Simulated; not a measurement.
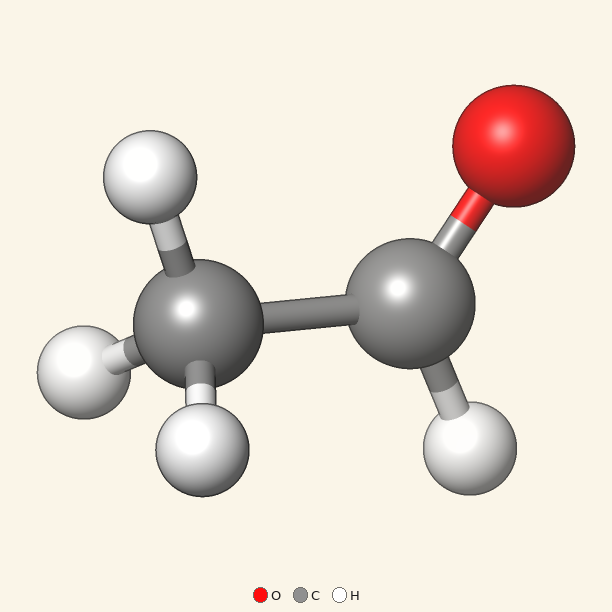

Every bond is drawn as one stick, whatever its order.

Which formula does it have?

C₂H₄O, 7 atoms: 2 carbon, 4 hydrogen and 1 oxygen.

How many atoms are distinct by symmetry?

6: 1 O, 1 C, 1 C, 1 H, 2 H, 1 H.

More results for the same structure follow; atom numbers are the same in all pictures, views and colours differ. Computed geometry: PBE0-D4/def2-TZVP optimisation.

Shape

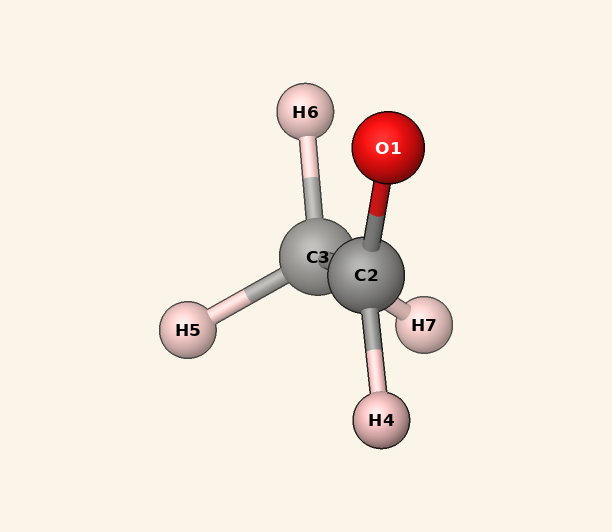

C3 lies behind C2. The molecule seen a little off the C2–C3 bond, C2 in front. Atoms fade into the background with distance from the viewer.

What is the torsion angle O1–C2–C3–H5? The sign is positive where the front bond must turn clockwise to cover the back bond.

−122°, anticlinal.

Electronic properties

Level of theory: RKS BLYP-D4/def2-TZVPP.

Give the dispersion correction at this level.

−16.8 kJ/mol.

Charges

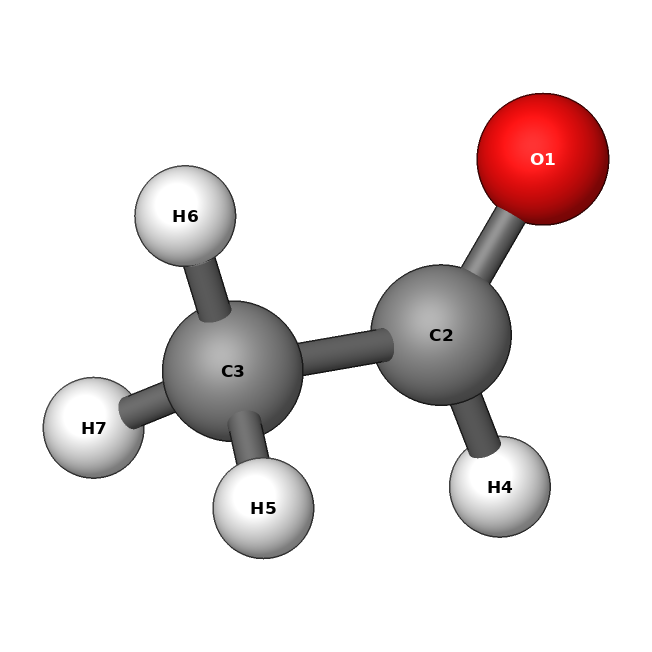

The questions are on Mulliken charges. Properties computed with RKS PBE0-D4/def2-TZVP.

List the Mulliken charges.

```csv
atom,value (e)
O1,−0.27
C2,0.10
C3,−0.30
H4,0.06
H5,0.13
H6,0.13
H7,0.13
```

Dipole moment

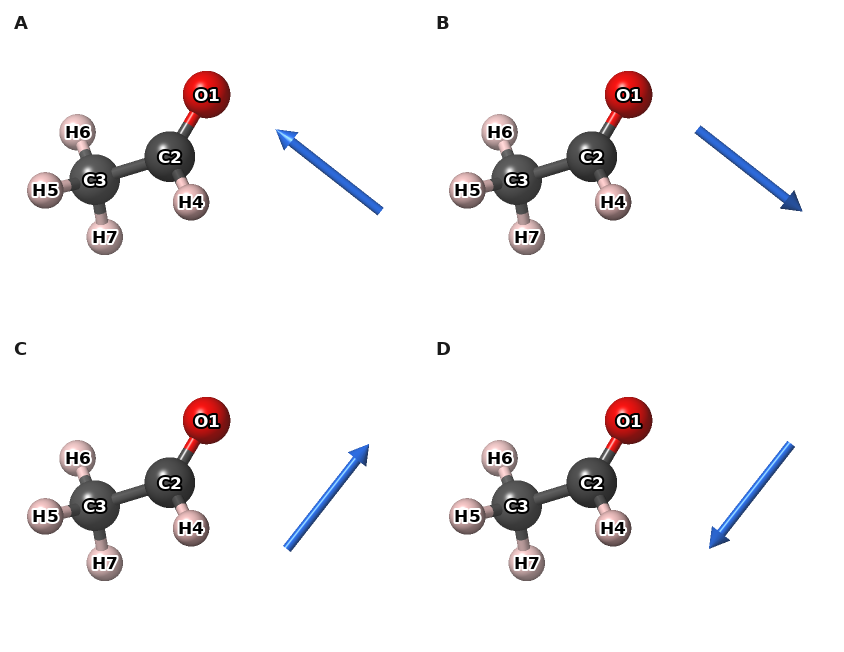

The same molecule four times, each with an arrow. Method: RKS PBE0-D4/def2-TZVP.

Which arrow points along the dipole moment, from the negative to the positive end?

D. The dipole moment is 2.81 D; it points from the side of O1 to the side of H5, H7 (the outermost atoms at the two ends).

Vibrations

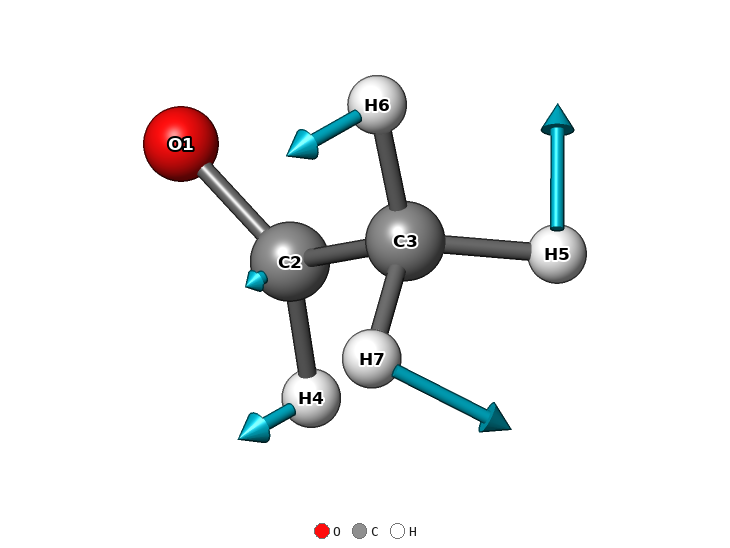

The arrows show one normal mode. Harmonic vibrations computed with RKS PBE0-D4/def2-TZVP at a stationary point of the same level.

Describe the motion.

A torsion or out-of-plane motion in which bond lengths and bond angles hardly change.

Estimate its harmonic wavenumber.

161 cm⁻¹; it is mode 1 of 15 counted from the lowest.

Mulliken values depend strongly on the basis set and can even reverse the polarity of a bond.

Wall times with 7 atoms in the input: BLYP-D4/def2-TZVPP, 0.6 s; PBE0-D4/def2-TZVP relaxation, 4.9 s; PBE0-D4/def2-TZVP vibrational analysis, 21 s. They ran on 4 threads of Arm Neoverse V1. Launch command: `dft run in.yaml --threads 4 --pin off --events-out ev --progress --plain --max-ram 9574MiB`. Each time covers all that its run computed. The hosts were shared, and the program was a development build.
